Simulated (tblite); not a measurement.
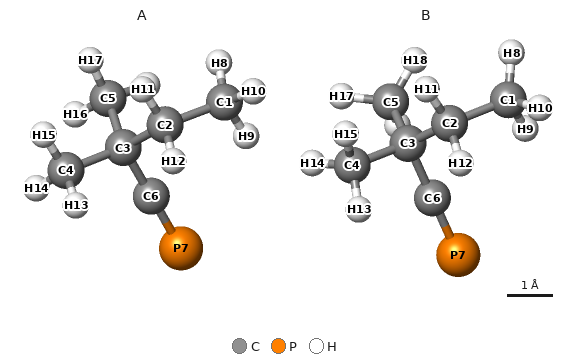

Two geometries of C₆H₁₁P, drawn at one scale. One is the start of a relaxation, the other its converged end. The picture is a ball-and-stick view, seen from a free direction.

Level of theory: GFN2-xTB geometry optimisation, gas phase in tblite 0.8.0. 

### Which of the two is the end point?

Structure A is the relaxed one. The largest move after the best rigid fit is that of H17, 1.23 Å. Largest moves by element: H 1.23 Å, P 0.29 Å, C 0.14 Å. Some distances before and after: C2–C3 1.475 → 1.544 Å, C3–C5 1.482 → 1.535 Å, C1–H9 1.127 → 1.089 Å, C3–C6 1.487 → 1.450 Å. Among the angles between lasting bonds that change: C2–C3–C5 119.2° → 111.4°, C3–C5–H18 117.5° → 111.0°, C2–C1–H8 117.8° → 111.3°. Groups turn about C3–C5 by about 60°, C3–C4 by about 30°. After 129 geometry steps the energy has fallen by 0.746 eV.
